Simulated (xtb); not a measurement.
**GFN2-xTB run of CH5ClOSSi (SMILES CO[SiH](S)Cl)**

Aim: a structure relaxation of CH5ClOSSi. 

The results are computed with xtb 6.7.1.

1 further run of the same task is left out (set aside as unsound or not needed).

### Step 1. The system as given

The species is CH5ClOSSi (10 atoms), meant as a singlet with charge 0. SMILES: `CO[SiH](S)Cl`. Geometry: relaxed at GFN2-xTB. This is one conformer, not always the lowest. The run starts from this shape.

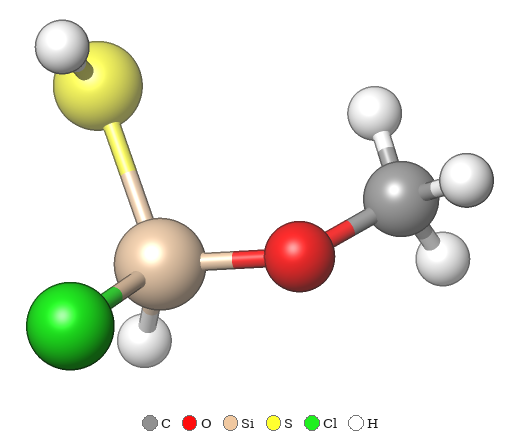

The structure, seen from a chosen angle (carbon grey, oxygen red, silicon light orange, sulfur yellow, chlorine green, hydrogen white).

### Step 2. A geometry optimisation at GFN2-xTB

start.xyz

```xyz
10
start
C      0.600150    -0.342420    -1.483960
O      0.883780    -0.117320    -0.128500
Si    -0.084520    -0.221040     1.158610
S     -1.956220     0.783700     0.768430
Cl     0.979230     0.671810     2.590380
H     -0.405480     0.002800    -1.734060
H      0.677670    -1.408100    -1.708190
H      1.333290     0.208740    -2.072410
H     -0.465470    -1.578740     1.496360
H     -1.562440     2.000560     1.113340
```

Launch:

```bash
$ xtb start.xyz -c 0 --opt vtight --gfn 2 | tee xtb.out
```

Output:

```text
* xtb version 6.7.1
[...]
          :  # basis functions                  43          :
[...]
          :  # electrons                        32          :
[...]
          :  Hamiltonian                  GFN2-xTB          :
[...]
          :  net charge                          0          :
          :  unpaired electrons                  0          :
[...]
   *** convergence criteria satisfied after 16 iterations ***
[...]
   *** GEOMETRY OPTIMIZATION CONVERGED AFTER 39 ITERATIONS ***
[...]
   *** convergence criteria satisfied after 3 iterations ***
[...]
         ::                     SUMMARY                     ::
         :::::::::::::::::::::::::::::::::::::::::::::::::::::
         :: total energy             -18.395005630398 Eh    ::
         :: gradient norm              0.000106600676 Eh/a0 ::
         :: HOMO-LUMO gap              5.079933425103 eV    ::
         ::.................................................::
         :: SCC energy               -18.504887007745 Eh    ::
         :: -> isotropic ES            0.044210090184 Eh    ::
         :: -> anisotropic ES         -0.000848606966 Eh    ::
         :: -> anisotropic XC         -0.000582169097 Eh    ::
         :: -> dispersion             -0.007373046882 Eh    ::
         :: repulsion energy           0.109881377347 Eh    ::
         :: add. restraining           0.000000000000 Eh    ::
         :: total charge               0.000000000000 e     ::
         :::::::::::::::::::::::::::::::::::::::::::::::::::::
[...]
        16        2.0000           -0.3913302             -10.6486 (HOMO)
        17                         -0.2046461              -5.5687 (LUMO)
[...]
     #   Z          covCN         q      C6AA      α(0)
     1   6 C        3.681     0.038    20.139     6.427
     2   8 O        1.621    -0.332    19.587     5.974
     3  14 Si       3.427     0.570   102.768    19.839
     4  16 S        1.798    -0.358   156.715    21.071
     5  17 Cl       0.806    -0.210   105.666    15.725
     6   1 H        0.924     0.049     2.330     2.387
     7   1 H        0.924     0.045     2.380     2.412
     8   1 H        0.925     0.065     2.145     2.290
     9   1 H        0.921    -0.035     3.740     3.024
    10   1 H        0.923     0.167     1.280     1.769
[...]
     #   Z sym  total        # sym  WBO       # sym  WBO       # sym  WBO
 ---------------------------------------------------------------------------
     1   6 C    3.932 --     6 H    0.985     7 H    0.983     2 O    0.980
                             8 H    0.979
     2   8 O    2.330 --     3 Si   1.214     1 C    0.980
     3  14 Si   4.183 --     2 O    1.214     5 Cl   1.103     4 S    0.979
                             9 H    0.859
     4  16 S    2.085 --     3 Si   0.979    10 H    0.953
     5  17 Cl   1.249 --     3 Si   1.103
     6   1 H    0.998 --     1 C    0.985
     7   1 H    0.998 --     1 C    0.983
     8   1 H    0.996 --     1 C    0.979
     9   1 H    0.999 --     3 Si   0.859
    10   1 H    0.972 --     4 S    0.953
 ---------------------------------------------------------------------------
[...]
molecular dipole:
                 x           y           z       tot (Debye)
 q only:       -0.301      -0.663      -0.291
   full:        0.024      -0.809      -0.279       2.176
molecular quadrupole (traceless):
[...]
          | TOTAL ENERGY              -18.395005630398 Eh   |
          | GRADIENT NORM               0.000106600676 Eh/α |
          | HOMO-LUMO GAP               5.079933425103 eV   |
           -------------------------------------------------
[...]
```

Standard error:

```text
normal termination of xtb
```

It also wrote xtbopt.xyz:

```text
10
 energy: -18.395005630398 gnorm: 0.000106600676 xtb: 6.7.1
C            0.65527100777947       -0.42789702222356       -1.52359264048925
O            0.94701895315395       -0.17685353848768       -0.17620573161223
Si          -0.03849066202053       -0.04495298248419        1.08724644996204
S           -1.70479604293020        1.18832723933764        0.49821040571950
Cl           1.09012216572906        0.79042737022001        2.50478905851638
H           -0.20099819589768        0.16422945154460       -1.85113755364974
H            0.43328987939724       -1.48662889943346       -1.66804526979188
H            1.53342128628384       -0.15589110162339       -2.10822852291643
H           -0.57432161412468       -1.32405482282431        1.52362180400717
H           -2.14052677737034        1.47328430597444        1.71334200025455
```

Wall time 0.53 s (1 thread of Intel Xeon at 2.70GHz, shared host).

Steps, from the record of the run:

```csv
step,energy from the first frame kept (eV)
0,0.0000
2,-0.0008
4,-0.0024
6,-0.0042
8,0.0249
10,-0.0099
12,-0.0129
14,-0.0189
16,-0.0260
18,-0.0062
20,-0.0376
22,-0.0431
24,-0.0472
26,-0.0491
28,-0.0499
30,-0.0502
32,-0.0503
34,-0.0503
36,-0.0504
38,-0.0504
```

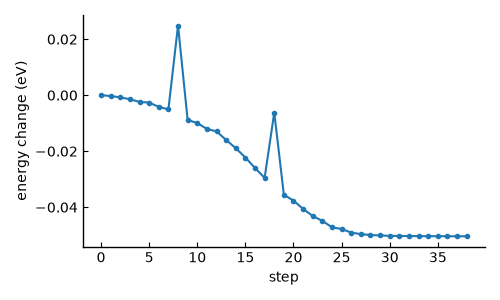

Energy along the run.

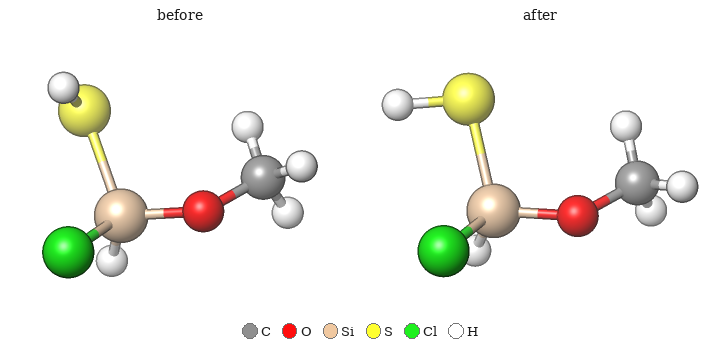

Before and after, at one scale.

After the run. Bond lengths: C1–O2 1.401 Å, O2–Si3 1.608 Å, Si3–S4 2.155 Å, Si3–Cl5 1.995 Å, C1–H6 1.091 Å, C1–H7 1.091 Å, C1–H8 1.089 Å, Si3–H9 1.454 Å, S4–H10 1.322 Å. Some angles: C1–O2–Si3 130.0°, O2–Si3–S4 107.8°, O2–Si3–Cl5 104.2°, S4–Si3–Cl5 113.1°, O2–C1–H6 110.8°, O2–C1–H7 110.1°, O2–C1–H8 107.7°, O2–Si3–H9 112.9°, S4–Si3–H9 107.5°, Cl5–Si3–H9 111.3°.

### Step 3. What came out

Level: GFN2-xTB.

| quantity | value |
| --- | --- |
| total energy at the end | -18.39501 Eh |
| dipole moment | 2.18 D |
| HOMO energy | -10.65 eV |
| LUMO energy | -5.57 eV |
| HOMO–LUMO gap | 5.08 eV |
| dispersion energy | -19.36 kJ/mol |
| mean polarisability (D4 model) | 80.9 bohr³ |

At the final geometry: Bond lengths: C1–O2 1.401 Å, O2–Si3 1.608 Å, Si3–S4 2.155 Å, Si3–Cl5 1.995 Å, C1–H6 1.091 Å, C1–H7 1.091 Å, C1–H8 1.089 Å, Si3–H9 1.454 Å, S4–H10 1.322 Å. Some angles: C1–O2–Si3 130.0°, O2–Si3–S4 107.8°, O2–Si3–Cl5 104.2°, S4–Si3–Cl5 113.1°, O2–C1–H6 110.8°, O2–C1–H7 110.1°, O2–C1–H8 107.7°, O2–Si3–H9 112.9°, S4–Si3–H9 107.5°, Cl5–Si3–H9 111.3°. The optimisation took 39 steps and changed the energy by -0.050 eV.
